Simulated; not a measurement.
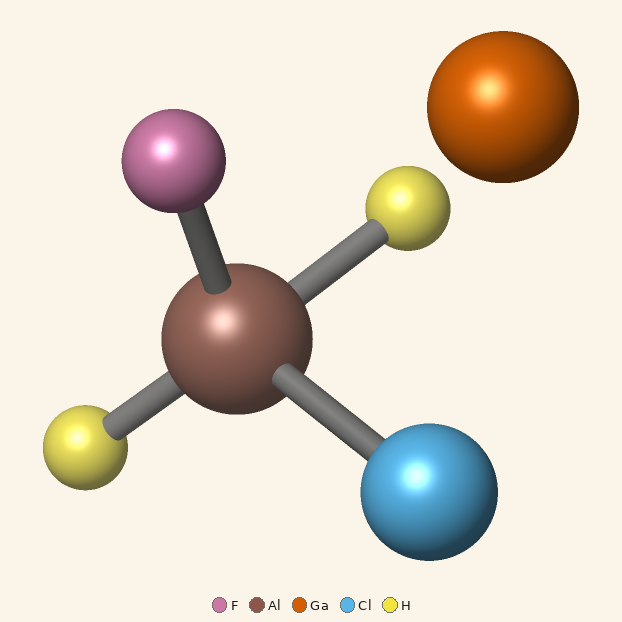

The picture shows the input geometry.

Input:

```yaml
crystal:
  periodic: [false, false, false]
  atoms:
    - {symbol: F, position_ang: [-1.303201, 0.643161, -0.412141]}
    - {symbol: Al, position_ang: [0.398645, 0.377162, -0.398861]}
    - {symbol: Ga, position_ang: [-1.235251, -0.857468, 1.404497]}
    - {symbol: Cl, position_ang: [0.354130, -1.802393, -0.671153]}
    - {symbol: H, position_ang: [1.374373, 1.272774, -1.237749]}
    - {symbol: H, position_ang: [0.453403, 0.302663, 1.269208]}
basis:
  gaussian: {orbitals: "6-31G*"}
hamiltonian: {xc: {name: r2SCAN}, dispersion: rvv10}
md: {timestep: 2 fs, n_steps: 20, ensemble: nvt_nose_hoover, temperature: 1000, initial_velocities: maxwell_boltzmann, seed: 37}
```

It was started with:

```sh
dft run in.yaml --threads 2 --pin off --events-out ev --progress --plain --max-ram 4352MiB
```

Result (its end):

```
mean field -74236.35976835 eV, -2728.1359022748 hartree, gradient 1.2e-5 eV, S^2 0.000000; 1 other end points of the search recorded, 0 dependent functions left out
the calculation of the forces begins
reference -74236.35978413 eV, -2728.1359028548 hartree; 36, 36 occupied and 56, 56 virtual orbitals, 1039 factors
md step    20: t =    40.00 fs  T =   404.1 K  F+E_penalty+E_count = -74236.35976835 eV  E_kin = 0.208926 eV  conserved = -74236.16397681 eV  (28 SCF iters)
Total energy: -74236.35978413 eV, -2728.1359028548 hartree
Atom 0 at    -1.330647     0.838594    -0.234759 Å, force    -0.514942    -0.647529     0.012243 eV/Å
Atom 1 at     0.285960     0.323995    -0.439270 Å, force     1.133069    -0.019241    -0.568806 eV/Å
Atom 2 at    -1.257303    -0.822740     1.388672 Å, force    -0.298483    -0.170532     0.261424 eV/Å
Atom 3 at     0.505515    -1.930891    -0.700507 Å, force    -0.516458     0.903284    -0.222387 eV/Å
Atom 4 at     1.094330     1.422626    -1.272615 Å, force     0.042263    -0.409893     0.119950 eV/Å
Atom 5 at     0.468326     0.009478     1.169428 Å, force     0.154551     0.343911     0.397576 eV/Å
Dipole moment:    -0.194838     0.110346     0.427283 e Å
```

Self-consistency was reached.

The run behind this (6 atoms in its input) needed 1.9 min of wall time on 2 threads of Arm Neoverse V2. The host was shared, so the time is rough. The program was a development build.
